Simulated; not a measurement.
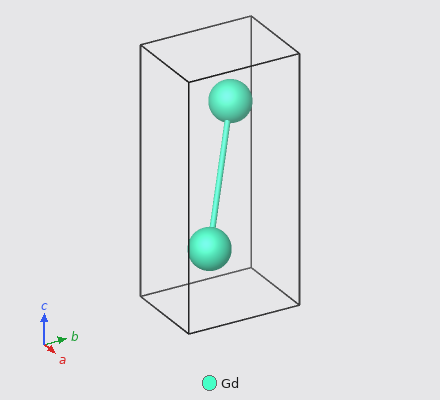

Gd (P6_3/mmc, No. 194): the end point of a relaxation at fixed volume with the program, DFT LDA, scalar-relativistic, plane waves, PAW.

```yaml
crystal:
  lattice:
    - [3.49128, 0.00000, 0.00000]
    - [-1.74564, 3.02354, 0.00000]
    - [0.00000, 0.00000, 5.55321]
  atoms:
    - { symbol: Gd, position: [0.33333, 0.66667, 0.75000] }
    - { symbol: Gd, position: [0.66667, 0.33333, 0.25000] }
```

### What will a Z-contrast image along [210] show? The image is simulated as a sum over atoms of Z^1.8, blurred by a 1.22 Å probe (no channelling). The probe carries 25 % of its weight in a tail 2.5 times as wide.

The columns repeat on a rectangular net of 1.75 × 2.78 Å (plane group p2mm). All columns are alike (Gd). The shortest distance between visible columns is 1.75 Å in projection. Along the beam the structure repeats every 6.05 Å (by the cell; the image doesn't show it).

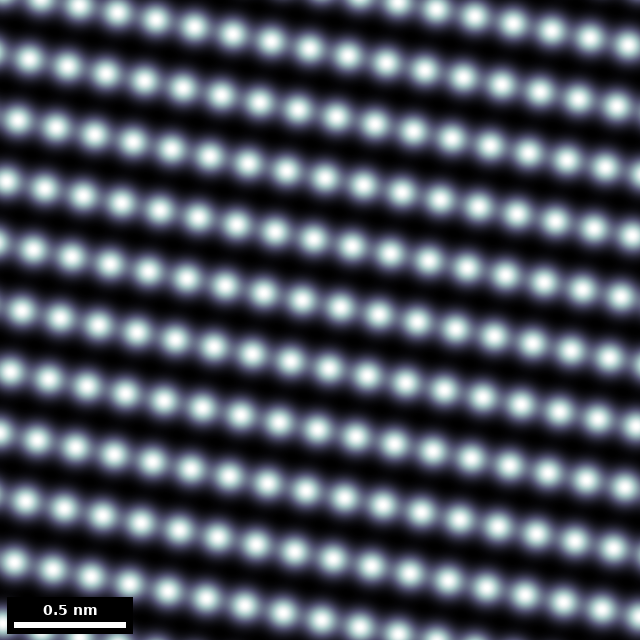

The simulated image.

Timing: the LDA fixed-volume relaxation behind this (2 atoms in its input) needed 23 s (wall time) on 4 threads (processor not recorded). The program was a development build.
